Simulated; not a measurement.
# Cl on Ni(100): change of the work function, part 2 of 4

Aim: the work function of Ni(100) at several coverages of Cl (hollow site), and the dipole that each adsorbate carries.

Plane-wave DFT, PBE, built-in PAW.

So far, work function, upper face (eV): step 2 (the clean slab) 4.88.

## Step 3: Adsorbate added, k-mesh 4×4×1, coverage 0.111 ML

System of this step: Cl/Ni(100). The cell holds 37 atoms: 36 Ni and 1 Cl. Its edges and angles: a = 7.467 Å, b = 7.467 Å, c = 24.759 Å, α = 90.0°, β = 90.0°, γ = 90.0°. Vacuum lies along c.

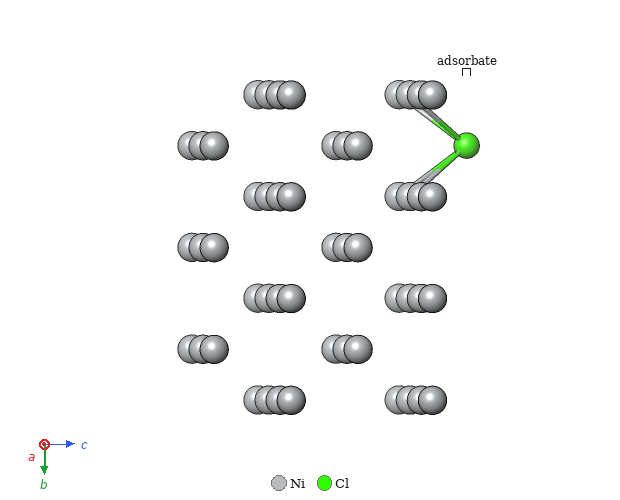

The cell of this step (nickel light grey, chlorine green). Bonds to atoms that aren't drawn are left out. Some periodic images of atoms are drawn too.

The clean slab as it ended is repeated in the plane and the adsorbate is set on one face; the cell's size fixes the coverage, and the k-mesh shrinks with it to keep the sampling density about even. Adsorbate and upper layers relax, since the dipole depends on the height.

Contents of input.yaml:

```yaml
crystal:
  lattice:
    - [7.4670476094, 0.0, 0.0]
    - [0.0, 7.4670476094, 0.0]
    - [0.0, 0.0, 24.7591218003]
  atoms:
    - { symbol: Ni, position: [0.1666666667, 0.1666666667, 0.3635023921], spin: 0.76 }
    - { symbol: Ni, position: [0.0, 0.0, 0.4345873043], spin: 0.69 }
    - { symbol: Ni, position: [0.1666666667, 0.1666666667, 0.5065667946], spin: 0.7 }
    - { symbol: Ni, position: [0.0, 0.0, 0.574964723], spin: 0.76 }
    - { symbol: Ni, position: [0.1666666667, 0.5, 0.3635023921], spin: 0.76 }
    - { symbol: Ni, position: [0.0, 0.3333333333, 0.4345873043], spin: 0.69 }
    - { symbol: Ni, position: [0.1666666667, 0.5, 0.5065667946], spin: 0.7 }
    - { symbol: Ni, position: [0.0, 0.3333333333, 0.574964723], spin: 0.76 }
    - { symbol: Ni, position: [0.1666666667, 0.8333333333, 0.3635023921], spin: 0.76 }
    - { symbol: Ni, position: [0.0, 0.6666666667, 0.4345873043], spin: 0.69 }
    - { symbol: Ni, position: [0.1666666667, 0.8333333333, 0.5065667946], spin: 0.7 }
    - { symbol: Ni, position: [0.0, 0.6666666667, 0.574964723], spin: 0.76 }
    - { symbol: Ni, position: [0.5, 0.1666666667, 0.3635023921], spin: 0.76 }
    - { symbol: Ni, position: [0.3333333333, 0.0, 0.4345873043], spin: 0.69 }
    - { symbol: Ni, position: [0.5, 0.1666666667, 0.5065667946], spin: 0.7 }
    - { symbol: Ni, position: [0.3333333333, 0.0, 0.574964723], spin: 0.76 }
    - { symbol: Ni, position: [0.5, 0.5, 0.3635023921], spin: 0.76 }
    - { symbol: Ni, position: [0.3333333333, 0.3333333333, 0.4345873043], spin: 0.69 }
    - { symbol: Ni, position: [0.5, 0.5, 0.5065667946], spin: 0.7 }
    - { symbol: Ni, position: [0.3333333333, 0.3333333333, 0.574964723], spin: 0.76 }
    - { symbol: Ni, position: [0.5, 0.8333333333, 0.3635023921], spin: 0.76 }
    - { symbol: Ni, position: [0.3333333333, 0.6666666667, 0.4345873043], spin: 0.69 }
    - { symbol: Ni, position: [0.5, 0.8333333333, 0.5065667946], spin: 0.7 }
    - { symbol: Ni, position: [0.3333333333, 0.6666666667, 0.574964723], spin: 0.76 }
    - { symbol: Ni, position: [0.8333333333, 0.1666666667, 0.3635023921], spin: 0.76 }
    - { symbol: Ni, position: [0.6666666667, 0.0, 0.4345873043], spin: 0.69 }
    - { symbol: Ni, position: [0.8333333333, 0.1666666667, 0.5065667946], spin: 0.7 }
    - { symbol: Ni, position: [0.6666666667, 0.0, 0.574964723], spin: 0.76 }
    - { symbol: Ni, position: [0.8333333333, 0.5, 0.3635023921], spin: 0.76 }
    - { symbol: Ni, position: [0.6666666667, 0.3333333333, 0.4345873043], spin: 0.69 }
    - { symbol: Ni, position: [0.8333333333, 0.5, 0.5065667946], spin: 0.7 }
    - { symbol: Ni, position: [0.6666666667, 0.3333333333, 0.574964723], spin: 0.76 }
    - { symbol: Ni, position: [0.8333333333, 0.8333333333, 0.3635023921], spin: 0.76 }
    - { symbol: Ni, position: [0.6666666667, 0.6666666667, 0.4345873043], spin: 0.69 }
    - { symbol: Ni, position: [0.8333333333, 0.8333333333, 0.5065667946], spin: 0.7 }
    - { symbol: Ni, position: [0.6666666667, 0.6666666667, 0.574964723], spin: 0.76 }
    - { symbol: Cl, position: [0.1666666667, 0.1666666667, 0.6364976079] }
magnetization:
  spin_polarized: true
kpoints:
  mp_grid: { grid: [4, 4, 1] }
hamiltonian:
  xc: pbe
scf:
  occupations: { method: fermi_dirac, width: 0.1 }
  convergence: { dr2_threshold: 1.0e-08 }
efield:
  axis: 3
  dipole_correction: true
  ramp_position: 0.97
  ramp_width: 0.06
relax:
  f_tol: 0.02
  max_steps: 60
  constraints:
    - { sites: [0, 1, 4, 5, 8, 9, 12, 13, 16, 17, 20, 21, 24, 25, 28, 29, 32, 33] }
output:
  write_potential: true
  write_density: true
  volumetric_format: npy
```

Launch:

```bash
> dft run input.yaml --threads 4 --pin off --max-ram 16384MiB --backend cpu --events-out ev --progress --plain --runs-dir out
```

Numbers of over 12 decimals in the logs are rounded to 6 here.

The log of the run:

```text
[...]
Crystal: 37 atoms, lattice volume = 1380.489 Å³
Basis set: ecut = 420 eV, 26995 PW (Γ), exchange–correlation on 100×100×360 points (8 copies of the dense FFT grid, shifted against one another)
Bands: 409, of which v1, the nominal top of the filled ones, is band 328 counted from 1 (327 counted from 0)
Symmetry: 8 space group operations
k-points: 6 of 16
[...]
Starting moments: Σ|m| = 26.19 μB on 36 of 37 sites
[...]
SCF iter   1: F=—  HF=-211260.492366 eV  |F-HF|=—  |Δ(HF+E_count)|=         —  Δρ=2.21e-2 (↑1.36e-2 ↓2.21e-2)  dr2=3.84e1  dr2_m=1.99e0  M=27.475 μB ∫|m|=28.670 μB  β_m=1.00  ethr=3.10e-3  p=-0.000 e·Å  D=-1.60e-6 V/Å  ΔV_dip=0.00 eV  dr2_dipole=2.83e-1  V_vac-E_F(+/−)=7.06/7.06 eV  ⟨swp⟩=9.8  Hψ=24687  notcnv=0  defer=446
[...]
SCF iter  19: F=-211296.935209 eV  HF=-211296.935209 eV  |F-HF|=1.75e-10  |Δ(HF+E_count)|=   1.98e-9  Δρ=3.74e-7 (↑1.24e-7 ↓3.74e-7)  dr2=3.19e-9  dr2_m=3.84e-10  M=24.434 μB ∫|m|=27.758 μB  ethr=1.53e-12  p=0.042 e·Å  D=5.47e-3 V/Å  ΔV_dip=-0.14 eV  dr2_dipole=2.11e-12  V_vac-E_F(+/−)=4.76/4.89 eV  ⟨swp⟩=6.8  Hψ=28286  notcnv=0
SCF 1 converged in 19 iterations: F = -211296.935209 eV  dr2 = 3.19e-9
[...]
relax step   1: F+E_penalty+E_count = -211296.93520888 eV  Δ(F+E_penalty+E_count) = +0.000e0 eV  max|allowed force component| = 6.673e-1 eV/Å  Δτ_max = 0.0000 Å  (19 SCF iters, accepted)
[...]
SCF iter  14: F=-211296.973737 eV  HF=-211296.973737 eV  |F-HF|=6.46e-9  |Δ(HF+E_count)|=   8.15e-9  Δρ=4.09e-7 (↑1.46e-7 ↓4.09e-7)  dr2=4.36e-9  dr2_m=3.68e-10  M=24.457 μB ∫|m|=27.785 μB  ethr=1.04e-12  p=0.038 e·Å  D=4.95e-3 V/Å  ΔV_dip=-0.12 eV  dr2_dipole=4.78e-10  V_vac-E_F(+/−)=4.77/4.89 eV  ⟨swp⟩=6.2  Hψ=28052  notcnv=0
SCF 2 converged in 14 iterations: F = -211296.973737 eV  dr2 = 4.36e-9
[...]
relax step   2: F+E_penalty+E_count = -211296.97373652 eV  Δ(F+E_penalty+E_count) = -3.853e-2 eV  max|allowed force component| = 4.274e-1 eV/Å  Δτ_max = 0.0192 Å  (14 SCF iters, accepted)
SCF iter   1: F=—  HF=-211297.018778 eV  |F-HF|=—  |Δ(HF+E_count)|=         —  Δρ=1.38e-3 (↑9.44e-4 ↓1.38e-3)  dr2=5.51e-2  dr2_m=3.86e-3  M=24.490 μB ∫|m|=27.817 μB  β_m=1.00  ethr=9.69e-5  p=0.038 e·Å  D=4.95e-3 V/Å  ΔV_dip=-0.12 eV  dr2_dipole=3.39e-3  V_vac-E_F(+/−)=4.77/4.90 eV  ⟨swp⟩=5.5  Hψ=12696  notcnv=0  defer=537
[...]
SCF iter  15: F=-211297.008989 eV  HF=-211297.008989 eV  |F-HF|=8.44e-10  |Δ(HF+E_count)|=   6.55e-9  Δρ=2.85e-7 (↑1.31e-7 ↓2.85e-7)  dr2=1.87e-9  dr2_m=9.72e-11  M=24.507 μB ∫|m|=27.841 μB  ethr=1.00e-12  p=0.029 e·Å  D=3.77e-3 V/Å  ΔV_dip=-0.09 eV  dr2_dipole=5.18e-11  V_vac-E_F(+/−)=4.80/4.89 eV  ⟨swp⟩=6.2  Hψ=29004  notcnv=0
SCF 3 converged in 15 iterations: F = -211297.008989 eV  dr2 = 1.87e-9
relax step   3: F+E_penalty+E_count = -211297.00898946 eV  Δ(F+E_penalty+E_count) = -3.525e-2 eV  max|allowed force component| = 2.185e-2 eV/Å  Δτ_max = 0.0360 Å  (15 SCF iters, accepted)
SCF iter   1: F=—  HF=-211297.011066 eV  |F-HF|=—  |Δ(HF+E_count)|=         —  Δρ=2.32e-4 (↑1.49e-4 ↓2.32e-4)  dr2=1.53e-3  dr2_m=1.30e-4  M=24.510 μB ∫|m|=27.845 μB  β_m=1.00  ethr=2.69e-6  p=0.029 e·Å  D=3.77e-3 V/Å  ΔV_dip=-0.09 eV  dr2_dipole=2.06e-4  V_vac-E_F(+/−)=4.80/4.89 eV  ⟨swp⟩=4.1  Hψ=9675  notcnv=0  defer=518
[...]
SCF iter  13: F=-211297.009390 eV  HF=-211297.009390 eV  |F-HF|=1.92e-9  |Δ(HF+E_count)|=   3.17e-9  Δρ=3.71e-7 (↑7.06e-8 ↓3.71e-7)  dr2=2.55e-9  dr2_m=4.13e-10  M=24.515 μB ∫|m|=27.852 μB  ethr=1.00e-12  p=0.028 e·Å  D=3.65e-3 V/Å  ΔV_dip=-0.09 eV  dr2_dipole=5.29e-11  V_vac-E_F(+/−)=4.80/4.89 eV  ⟨swp⟩=6.2  Hψ=26361  notcnv=0
SCF 4 converged in 13 iterations: F = -211297.009390 eV  dr2 = 2.55e-9
relax step   4: F+E_penalty+E_count = -211297.00939029 eV  Δ(F+E_penalty+E_count) = -4.008e-4 eV  max|allowed force component| = 5.379e-3 eV/Å  Δτ_max = 0.0070 Å  (13 SCF iters, accepted)
NSCF: frozen V_eff on 6 k-points
the search or the solves at the SCF's close seem to have found levels that the self-consistency loop had missed (the run counts 10). By its estimate they hold under 1e-12 electrons; where the run keeps them, the occupations were computed again with them
[...]
SCF converged after 13 iterations
Magnetization: 24.5153 μB (339.7576 up, 315.2424 down)
Absolute magnetization: 27.8778 μB (∫|ρ↑−ρ↓|, with the PAW one-centre terms)
[...]
Per-site moments (μB) at R_I (Å): [(0.765533, 1.026719), (0.691523, 1.026146), (0.723787, 1.024216), (0.671559, 0.975298), (0.759852, 1.026719), (0.691523, 1.026146), (0.718952, 1.007220), (0.671559, 0.975298), (0.759852, 1.026719), (0.708299, 1.026719), (0.718952, 1.007220), (0.759356, 1.003656), (0.759852, 1.026719), (0.691523, 1.026146), (0.718952, 1.007220), (0.671559, 0.975298), (0.768185, 1.026719), (0.691523,  [...]
Free energy (F): -211297.009390 eV
[...]
Internal energy: -211294.860398 eV  (E = F + TS)
E sigma→0 (E₀):  -211295.934894 eV
Entropy (-TS):   -2.148992 eV (-58.081 meV/atom)
Fermi energy:    1.906000 eV
Dipole field:    D = 0.003649 V/Å  (p = 0.027840 e·Å, saw-weighted, corrected)
Work function:   Φ+ = 4.8011 eV   Φ− = 4.8914 eV
[...]
--- Forces (eV/Å), atoms counted from 1 ---
  atom   1  Ni    -0.00000000     0.00000000     0.32107967
  atom   2  Ni    -0.01300757    -0.01300757    -0.35073673
  atom   3  Ni    -0.00000000     0.00000000    -0.00537855
  atom   4  Ni    -0.00007560    -0.00007560    -0.00356649
  atom   5  Ni     0.00000000     0.00278489     0.32592772
  atom   6  Ni    -0.01300757     0.01300757    -0.35073673
  atom   7  Ni     0.00000000    -0.00129939    -0.00230735
  atom   8  Ni    -0.00007560     0.00007560    -0.00356649
  atom   9  Ni     0.00000000    -0.00278489     0.32592772
  atom  10  Ni    -0.03725198     0.00000000    -0.30609258
  atom  11  Ni     0.00000000     0.00129939    -0.00230735
  atom  12  Ni     0.00154472     0.00000000     0.00049455
  atom  13  Ni     0.00278489     0.00000000     0.32592772
  atom  14  Ni     0.01300757    -0.01300757    -0.35073673
  atom  15  Ni    -0.00129939     0.00000000    -0.00230735
  atom  16  Ni     0.00007560    -0.00007560    -0.00356649
  atom  17  Ni     0.00318666     0.00318666     0.33053244
  atom  18  Ni     0.01300757     0.01300757    -0.35073673
  atom  19  Ni    -0.00226355    -0.00226355    -0.00020638
  atom  20  Ni     0.00007560     0.00007560    -0.00356649
  atom  21  Ni     0.00318666    -0.00318666     0.33053244
  atom  22  Ni     0.03725198     0.00000000    -0.30609258
  atom  23  Ni    -0.00226355     0.00226355    -0.00020638
  atom  24  Ni    -0.00154472     0.00000000     0.00049455
  atom  25  Ni    -0.00278489     0.00000000     0.32592772
  atom  26  Ni     0.00000000    -0.03725198    -0.30609258
  atom  27  Ni     0.00129939     0.00000000    -0.00230735
  atom  28  Ni     0.00000000     0.00154472     0.00049455
  atom  29  Ni    -0.00318666     0.00318666     0.33053244
  atom  30  Ni     0.00000000     0.03725198    -0.30609258
  atom  31  Ni     0.00226355    -0.00226355    -0.00020638
  atom  32  Ni     0.00000000    -0.00154472     0.00049455
  atom  33  Ni    -0.00318666    -0.00318666     0.33053244
  atom  34  Ni     0.00000000     0.00000000    -0.29093619
  atom  35  Ni     0.00226355     0.00226355    -0.00020638
  atom  36  Ni    -0.00000000     0.00000000     0.00034128
  atom  37  Cl    -0.00000000     0.00000000    -0.00129647
  max |Σ_I F_I| component: 9.48e-6 eV/Å
--- Band table (eV; the first three rows and the last of 12) ---
  k-point 0 ↑: bands = [... 324 lower, 1.2178, 1.2183, 1.2330, 1.2725, 1.2755, 1.2945, 1.3177, 1.3217, ... 77 higher]
  k-point 1 ↑: bands = [... 324 lower, 1.2435, 1.2581, 1.2601, 1.2900, 1.2920, 1.2991, 1.3021, 1.3137, ... 77 higher]
  k-point 2 ↑: bands = [... 324 lower, 1.2653, 1.2786, 1.2802, 1.2823, 1.2935, 1.2979, 1.3435, 1.3587, ... 77 higher]
  k-point 5 ↓: bands = [... 324 lower, 2.1037, 2.1100, 2.1100, 2.2046, 2.2172, 2.2298, 2.2298, 2.2723, ... 77 higher]
--- Relaxed structure (4 steps of the walk, 4 accepted, 0 SCFs on fresh bases) ---
  F+E_penalty+E_count = -211297.00939029 eV   max|allowed force component| = 5.379e-3 eV/Å
  atoms:
    - { symbol: Ni, position: [0.166667, 0.166667, 0.3635023921] }
    - { symbol: Ni, position: [1.6666659794015235e-11, 1.6666659794015235e-11, 0.434587] }
    - { symbol: Ni, position: [0.166667, 0.166667, 0.505593] }
    - { symbol: Ni, position: [-0.0036069, -0.0036069, 0.576848] }
    - { symbol: Ni, position: [0.166667, 0.500000, 0.3635023921] }
    - { symbol: Ni, position: [1.6666659794015235e-11, 0.333333, 0.434587] }
    - { symbol: Ni, position: [0.166667, 0.499181, 0.506225] }
    - { symbol: Ni, position: [-0.0036069, 0.336940, 0.576848] }
    - { symbol: Ni, position: [0.166667, 0.833333, 0.3635023921] }
    - { symbol: Ni, position: [1.6666659794015235e-11, 0.666667, 0.434587] }
    - { symbol: Ni, position: [0.166667, 0.834152, 0.506225] }
    - { symbol: Ni, position: [0.000631857, 0.666667, 0.574541] }
    - { symbol: Ni, position: [0.500000, 0.166667, 0.3635023921] }
    - { symbol: Ni, position: [0.333333, 1.6666659794015235e-11, 0.434587] }
    - { symbol: Ni, position: [0.499181, 0.166667, 0.506225] }
    - { symbol: Ni, position: [0.336940, -0.0036069, 0.576848] }
    - { symbol: Ni, position: [0.500000, 0.500000, 0.3635023921] }
    - { symbol: Ni, position: [0.333333, 0.333333, 0.434587] }
    - { symbol: Ni, position: [0.498861, 0.498861, 0.506829] }
    - { symbol: Ni, position: [0.336940, 0.336940, 0.576848] }
    - { symbol: Ni, position: [0.500000, 0.833333, 0.3635023921] }
    - { symbol: Ni, position: [0.333333, 0.666667, 0.434587] }
    - { symbol: Ni, position: [0.498861, 0.834473, 0.506829] }
    - { symbol: Ni, position: [0.332701, 0.666667, 0.574541] }
    - { symbol: Ni, position: [0.833333, 0.166667, 0.3635023921] }
    - { symbol: Ni, position: [0.666667, 1.6666659794015235e-11, 0.434587] }
    - { symbol: Ni, position: [0.834152, 0.166667, 0.506225] }
    - { symbol: Ni, position: [0.666667, 0.000631857, 0.574541] }
    - { symbol: Ni, position: [0.833333, 0.500000, 0.3635023921] }
    - { symbol: Ni, position: [0.666667, 0.333333, 0.434587] }
    - { symbol: Ni, position: [0.834473, 0.498861, 0.506829] }
    - { symbol: Ni, position: [0.666667, 0.332701, 0.574541] }
    - { symbol: Ni, position: [0.833333, 0.833333, 0.3635023921] }
    - { symbol: Ni, position: [0.666667, 0.666667, 0.434587] }
    - { symbol: Ni, position: [0.834473, 0.834473, 0.506829] }
    - { symbol: Ni, position: [0.666667, 0.666667, 0.574871] }
    - { symbol: Cl, position: [0.166667, 0.166667, 0.638857] }
```

It took 36 min on 4 threads of Arm Neoverse V1, shared host; peak memory 11 GiB; 2.3 h of CPU time.

Step by step:

```
step  energy less that of the first step (eV)  largest force component (eV/Å)
   1                                   0.0000                          0.6673
   2                                  -0.0385                          0.4274
   3                                  -0.0738                          0.0218
   4                                  -0.0742                          0.0054
```

Forces are held to the 8 operations that the run works with; a distortion that breaks them can't arise in this run.

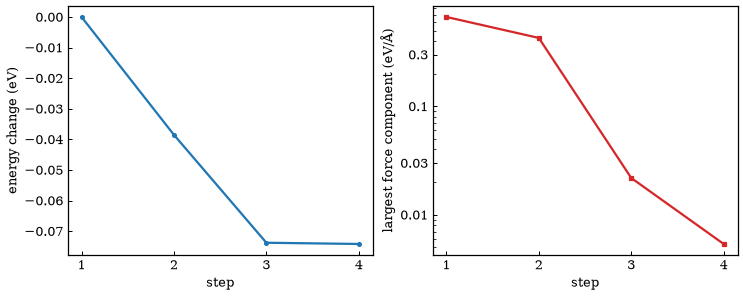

Energy and largest force along the relaxation.

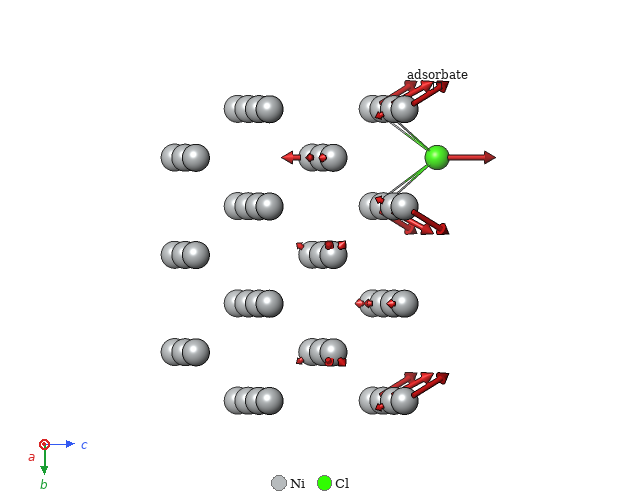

Displacements in the relaxation, exaggerated; the longest in the cell stands for 0.06 Å. Bonds to atoms that aren't drawn are left out. Some periodic images of atoms are drawn too.

The atoms that moved most (Å):

```
atom      dx      dy      dz  length
 Ni4  -0.027  -0.027   0.047   0.060
 Ni8  -0.027   0.027   0.047   0.060
Ni16   0.027  -0.027   0.047   0.060
Ni20   0.027   0.027   0.047   0.060
Cl37   0.000   0.000   0.058   0.058
 Ni3   0.000   0.000  -0.024   0.024
Ni19  -0.009  -0.009   0.006   0.014
Ni31   0.009  -0.009   0.006   0.014
```

The relaxed structure:

```cif
data_structure
_symmetry_space_group_name_H-M 'P 1'
_symmetry_Int_Tables_number 1
_cell_length_a 7.4670
_cell_length_b 7.4670
_cell_length_c 24.7591
_cell_angle_alpha 90.000
_cell_angle_beta 90.000
_cell_angle_gamma 90.000
_cell_volume 1380.49
loop_
_atom_site_label
_atom_site_type_symbol
_atom_site_fract_x
_atom_site_fract_y
_atom_site_fract_z
_atom_site_occupancy
Ni1 Ni 0.16667 0.16667 0.36350 1
Ni2 Ni 0.00000 0.00000 0.43459 1
Ni3 Ni 0.16667 0.16667 0.50559 1
Ni4 Ni 0.99639 0.99639 0.57685 1
Ni5 Ni 0.16667 0.50000 0.36350 1
Ni6 Ni 0.00000 0.33333 0.43459 1
Ni7 Ni 0.16667 0.49918 0.50622 1
Ni8 Ni 0.99639 0.33694 0.57685 1
Ni9 Ni 0.16667 0.83333 0.36350 1
Ni10 Ni 0.00000 0.66667 0.43459 1
Ni11 Ni 0.16667 0.83415 0.50622 1
Ni12 Ni 0.00063 0.66667 0.57454 1
Ni13 Ni 0.50000 0.16667 0.36350 1
Ni14 Ni 0.33333 0.00000 0.43459 1
Ni15 Ni 0.49918 0.16667 0.50622 1
Ni16 Ni 0.33694 0.99639 0.57685 1
Ni17 Ni 0.50000 0.50000 0.36350 1
Ni18 Ni 0.33333 0.33333 0.43459 1
Ni19 Ni 0.49886 0.49886 0.50683 1
Ni20 Ni 0.33694 0.33694 0.57685 1
Ni21 Ni 0.50000 0.83333 0.36350 1
Ni22 Ni 0.33333 0.66667 0.43459 1
Ni23 Ni 0.49886 0.83447 0.50683 1
Ni24 Ni 0.33270 0.66667 0.57454 1
Ni25 Ni 0.83333 0.16667 0.36350 1
Ni26 Ni 0.66667 0.00000 0.43459 1
Ni27 Ni 0.83415 0.16667 0.50622 1
Ni28 Ni 0.66667 0.00063 0.57454 1
Ni29 Ni 0.83333 0.50000 0.36350 1
Ni30 Ni 0.66667 0.33333 0.43459 1
Ni31 Ni 0.83447 0.49886 0.50683 1
Ni32 Ni 0.66667 0.33270 0.57454 1
Ni33 Ni 0.83333 0.83333 0.36350 1
Ni34 Ni 0.66667 0.66667 0.43459 1
Ni35 Ni 0.83447 0.83447 0.50683 1
Ni36 Ni 0.66667 0.66667 0.57487 1
Cl37 Cl 0.16667 0.16667 0.63886 1
```

Numbers from this step:

- energy at zero smearing: -211295.9349 eV
- total moment: 24.52 μB
- work function, upper face: 4.801 eV
- work function, lower face: 4.891 eV
- dipole along the normal: 0.02784 e·Å
- step between the vacuum levels: -0.09035 eV

Running mean over 1.76 Å of the planar mean; the ramp of the sawtooth is left out. The electron's electrostatic potential energy less the Fermi level by z:

```
z (Å)  electron's electrostatic potential energy less the Fermi level (eV)
    4                                                                 4.89
    6                                                                 4.85
    8                                                                -1.70
   10                                                                -10.3
   12                                                                -10.2
   14                                                                -10.5
   16                                                                 2.48
   18                                                                 4.78
   20                                                                 4.80
```

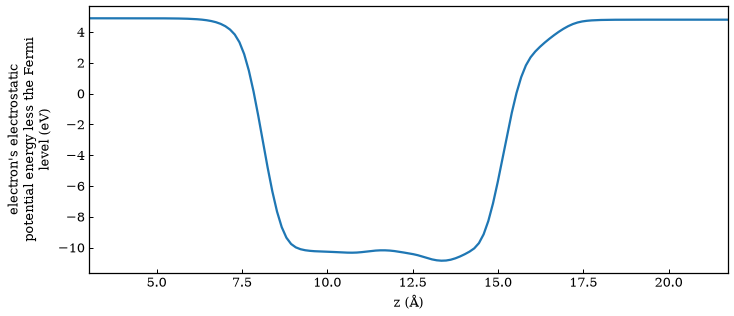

Electron's electrostatic potential energy less the Fermi level against z.

Site moment by element, in μB:

```
element  atoms   mean  spread (r.m.s.)  least  largest
     Ni     36  0.719            0.039  0.637    0.768
     Cl      1  0.059            0.000  0.059    0.059
```

The atoms farthest from the mean of their element:

```
atom         x, y, z (Å)  site moment (μB)
Ni34   4.98, 4.98, 10.76             0.637
Ni33    6.22, 6.22, 9.00             0.768
Ni29    6.22, 3.73, 9.00             0.768
Ni17    3.73, 3.73, 9.00             0.768
Ni21    3.73, 6.22, 9.00             0.768
Ni20   2.52, 2.52, 14.28             0.672
 Ni8  -0.03, 2.52, 14.28             0.672
Ni16  2.52, -0.03, 14.28             0.672
```

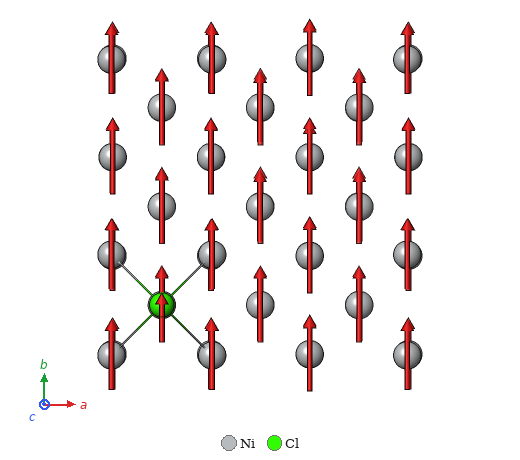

Site moment as arrows, the longest 0.768 μB. Up and down stand for the sign. Arrows give size and sign along the axis of quantisation, drawn up and down the page. Each arrow also spans its atom, so small moments look longer than they are. Bonds to atoms that aren't drawn are left out. Some periodic images of atoms are drawn too.

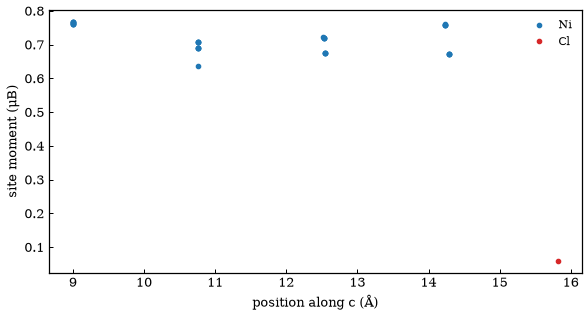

Site moment along the cell.

The relaxation took 4 steps and lowered the energy by 0.074 eV; the largest force on the free atoms ends at 0.0054 eV/Å.

The covered face has 4.80 eV, -0.08 eV against the clean one; the bare back face has moved by +0.01 eV, a measure of how thin the slab is.

[end of part 2 of 4]

[Logs are printed without paths, hosts, clocks, repeated set-up lines and the standing remarks that a program may print on its own settings, such as how far it seeks lower states.]

[Hosts, paths, dates, database ids (printed as entryN), source tags and the programs' standing remarks are cut or masked in the printed files.]

[Maps of the electrostatic potential energy from the program leave out the sawtooth potential of an applied field or a dipole correction, so their vacuum need not be flat; planar profiles and work functions include it.]
